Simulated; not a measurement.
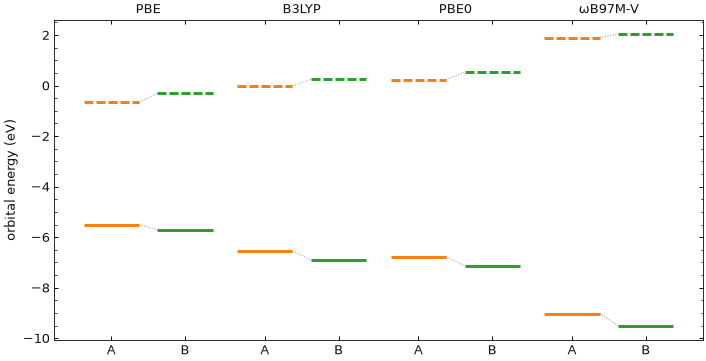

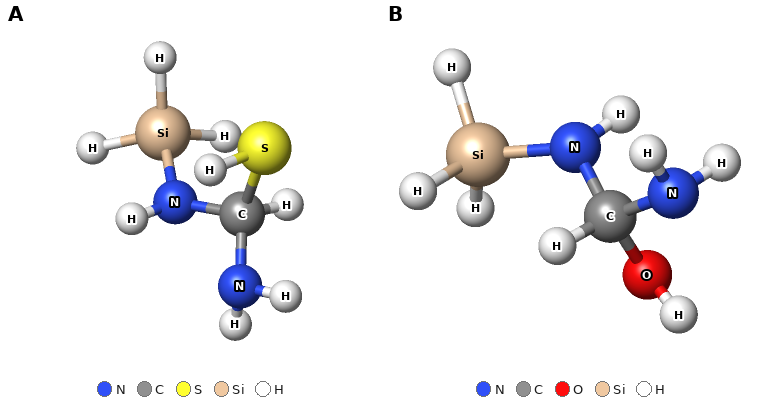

One change: A, CH₈N₂SSi (SMILES N[C@H](S)N[SiH3]), becomes B, CH₈N₂OSi (SMILES N[C@H](O)N[SiH3]). SH on C is replaced by OH. HOMO (solid) and LUMO (dashed) computed in def2-TZVPP at PBE0-D4/def2-TZVP geometries, both minima by their frequencies, gas phase. Empty levels above zero depend strongly on the basis.

Q: What does the change do to HOMO and LUMO?

A: PBE: the HOMO falls by 0.21 eV, the LUMO rises by 0.36 eV, and the separation goes from 4.84 to 5.40 eV. B3LYP: the HOMO falls by 0.37 eV, the LUMO rises by 0.27 eV, and the separation goes from 6.52 to 7.17 eV. PBE0: the HOMO falls by 0.37 eV, the LUMO rises by 0.29 eV, and the separation goes from 7.00 to 7.67 eV. ωB97M-V: the HOMO falls by 0.49 eV, the LUMO rises by 0.14 eV, and the separation goes from 10.92 to 11.54 eV.

Q: Do the functionals agree on the effect?

A: They agree on the direction for both levels; the HOMO shift lies between −0.49 and −0.21 eV and the LUMO shift between 0.14 and 0.36 eV, while the separations themselves differ by up to 6.1 eV between functionals.

Known limits of this run: one conformer of each flexible molecule.
